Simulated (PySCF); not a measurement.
Run report: C5H2F3NO, NMR shielding calculation

The run: NMR shielding calculation of C5H2F3NO. Method and program: GIAO PBE0/pcSseg-1 NMR shielding, non-relativistic, gas phase (PySCF 2.14.0).

The geometry comes from this level: GFN2-xTB, MD frame at 250 fs, 300 K. It belongs to a series of runs on one base structure; here: MD frame at 250 fs, 300 K. Figures and captions count atoms from 1; the log counts them from 0 in places.

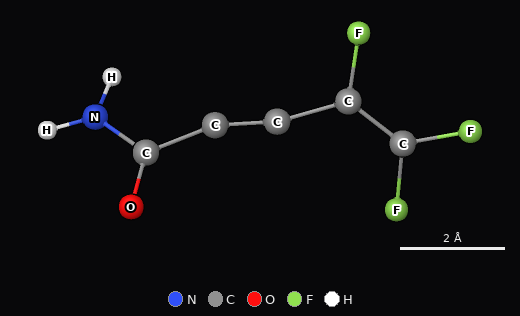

Fig. 1: The structure (ball-and-stick view, seen on its broad side). Bond lengths as drawn: C–C 1.20 to 1.44 Å, C–F 1.33 to 1.38 Å, C–N 1.36 Å, C–O 1.22 Å and H–N 0.97 to 1.02 Å.

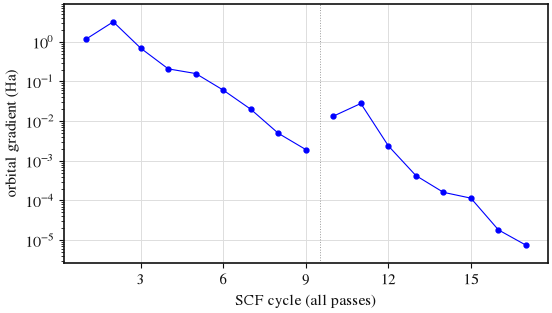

Fig. 2: Convergence of the self-consistent field: orbital gradient against the SCF cycle. The dotted line marks the change from a coarse to the final integration grid. The first 9 cycles use a coarse grid, the final grid takes over at cycle 10, and the field converges after 17 cycles in all.

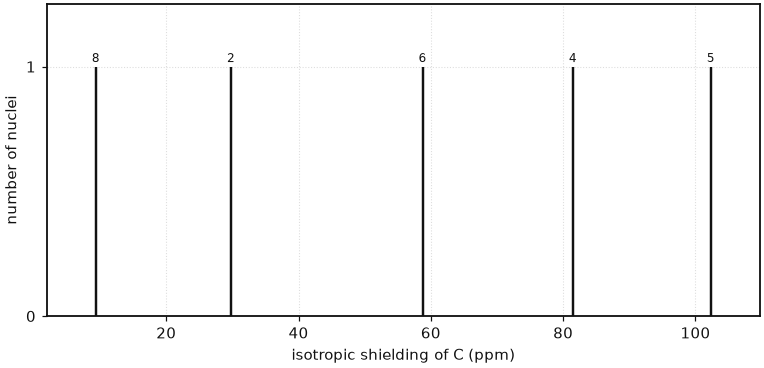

Fig. 3: Isotropic shieldings of the carbon nuclei in this fixed geometry, labelled by atom number; shielding grows to the right, so chemical shift grows to the left. The least shielded is C8 (9.4 ppm), the most shielded C5 (102.3 ppm).

These pictures come from the run below.

Input:
```
{"job": {"kind": "nmr", "xc": "PBE0", "basis": "pcSseg-1", "pop": false}, "charge": 0, "multiplicity": 1}
N      2.380500    -0.712600    -1.272000
C      1.748600     0.206000    -0.499900
O      2.309600     1.263400    -0.251100
C      0.400300    -0.109400    -0.124100
C     -0.708700     0.027700     0.313800
C     -1.976600    -0.101100     0.979100
F     -2.191600    -1.299700     1.622600
C     -2.931000     0.833100     0.963000
F     -4.156600     0.830700     1.476000
F     -2.812900     1.997800     0.301100
H      1.807000    -1.498900    -1.581100
H      3.226100    -0.639000    -1.743300
```

The first line tells a small driver script what to run in PySCF; the rest is the geometry in Å.

Launch command:
```bash
OMP_NUM_THREADS=1 python <driver script> task.json out
```

The program's output:
```
coarse grid: 12080 points
cycle   1  E = -620.0741829466  dE =  1.990e+00  |g| = 1.156e+00  |ddm| = 3.627e+00
cycle   2  E = -617.3454413193  dE =  2.729e+00  |g| = 3.193e+00  |ddm| = 4.350e+00
cycle   3  E = -620.2174238134  dE = -2.872e+00  |g| = 6.894e-01  |ddm| = 3.776e+00
cycle   4  E = -620.3248020795  dE = -1.074e-01  |g| = 2.077e-01  |ddm| = 7.738e-01
cycle   5  E = -620.3284330484  dE = -3.631e-03  |g| = 1.584e-01  |ddm| = 2.694e-01
cycle   6  E = -620.3333697953  dE = -4.937e-03  |g| = 6.043e-02  |ddm| = 1.400e-01
cycle   7  E = -620.3341909665  dE = -8.212e-04  |g| = 1.990e-02  |ddm| = 5.241e-02
cycle   8  E = -620.3342648757  dE = -7.391e-05  |g| = 4.933e-03  |ddm| = 1.862e-02
cycle   9  E = -620.3342702577  dE = -5.382e-06  |g| = 1.918e-03  |ddm| = 6.680e-03
final grid: 123800 points
cycle  10  E = -620.4209360175  dE = -2.172e-05  |g| = 1.333e-02  |ddm| = 4.035e-02
cycle  11  E = -620.4208219160  dE =  1.141e-04  |g| = 2.788e-02  |ddm| = 3.818e-02
cycle  12  E = -620.4209689850  dE = -1.471e-04  |g| = 2.379e-03  |ddm| = 2.842e-02
cycle  13  E = -620.4209700194  dE = -1.034e-06  |g| = 4.244e-04  |ddm| = 2.448e-03
cycle  14  E = -620.4209700413  dE = -2.183e-08  |g| = 1.604e-04  |ddm| = 4.608e-04
cycle  15  E = -620.4209700433  dE = -2.035e-09  |g| = 1.143e-04  |ddm| = 1.754e-04
cycle  16  E = -620.4209700465  dE = -3.233e-09  |g| = 1.813e-05  |ddm| = 8.428e-05
cycle  17  E = -620.4209700466  dE = -6.230e-11  |g| = 7.472e-06  |ddm| = 1.836e-05
converged SCF energy = -620.4209700466

GIAO shielding tensors (ppm)
atom      isotropic    diamagn.    paramagn.     s11        s22        s33       span
  0 N      146.400     323.961    -177.561     52.379    159.879    226.943    174.564
  1 C       29.792     240.358    -210.566    -75.708     72.534     92.550    168.258
  2 O     -157.493     401.134    -558.627   -477.024   -281.661    286.206    763.230
  3 C       81.475     262.070    -180.594      2.951     29.005    212.470    209.519
  4 C      102.325     263.667    -161.343     22.282     27.213    257.478    235.196
  5 C       58.747     247.767    -189.020      8.063     78.134     90.043     81.981
  6 F      349.130     470.530    -121.400    325.277    343.443    378.671     53.394
  7 C        9.358     248.477    -239.119    -49.172     21.455     55.790    104.963
  8 F      237.357     466.963    -229.606    188.738    257.499    265.834     77.096
  9 F      262.069     475.853    -213.783    224.137    248.524    313.547     89.410
 10 H       27.053      32.412      -5.359     22.031     26.429     32.699     10.668
 11 H       27.751      31.022      -3.271     22.939     24.245     36.068     13.129
```

Summary:

```tsv
quantity	value
outcome	converged
total energy	−620.420970 hartree
HOMO	−7.71 eV
LUMO	−2.01 eV
dipole moment	3.48 D
isotropic shielding, N	146.4 ppm
isotropic shielding, C	9.4 to 102.3 ppm
isotropic shielding, O	−157.5 ppm
isotropic shielding, F	237.4 to 349.1 ppm
isotropic shielding, H	27.1 to 27.8 ppm
hardware	1 CPU thread, shared host
wall time	62 s
peak memory	0.8 GiB
```

Hardware: one thread of Intel Xeon at 2.5 GHz. The machine was shared with other jobs.
